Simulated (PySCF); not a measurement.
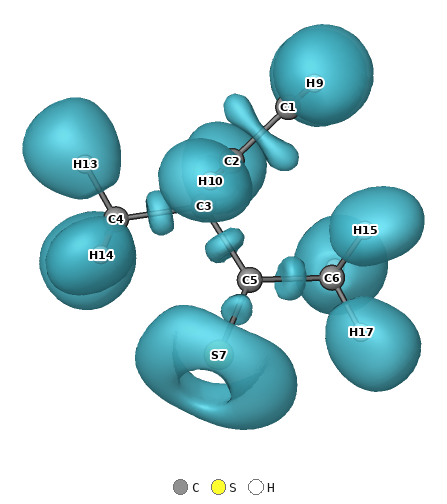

The picture shows: C6H10S (SMILES C=C[C@H](C)[C](C)[S-]) (charge −1, doublet). Isosurface of the electron localisation function at 0.85 (cyan), seen at a tilt. Only the valence region is drawn (cores and ρ < 0.01 e/Å³ removed).

Geometry: GFN2-xTB.

The calculation used UKS B3LYP, pcH-1 on C H S, non-relativistic, mean-field spin-orbit, GIAO in PySCF.

```xyz
17

C    -1.0253    1.8849   -0.4173
C    -1.0354    0.6844    0.1824
C    -0.3058   -0.5174   -0.3164
C    -1.0914   -1.8113   -0.1314
C     0.9443   -0.4518    0.5192
C     1.9997    0.5046    0.0624
S     1.0438   -1.1500    2.0571
H    -0.6133    2.0191   -1.4065
H    -1.4084    2.7733    0.0627
H    -1.4564    0.5817    1.1744
H    -0.0445   -0.3845   -1.3779
H    -0.5383   -2.6526   -0.5478
H    -2.0653   -1.7469   -0.6192
H    -1.2310   -1.9924    0.9318
H     1.6021    1.5264   -0.0329
H     2.3941    0.2226   -0.9240
H     2.8241    0.5219    0.7735
```

> Identify the bonds, lone pairs and shells in this picture.

The ELF exceeds this value in five regions between bonded C–C atoms (shared pairs), one region between bonded C–S atoms (shared pairs), ten regions around hydrogen nuclei and one ring or bowl of non-bonding electrons around S.

Values along some short contacts:
C–C (1.34 Å): the ELF peaks at about 0.95 between the atoms; a multiple bond. C–S (1.69 Å): the ELF peaks at about 0.90 between the atoms (localised, covalent bonding).

The PySCF run behind this (17 atoms in its input) needed 74 s on one thread of Arm Neoverse V2, with a peak memory of 1 GiB. The host was shared with other jobs, which can slow a run.
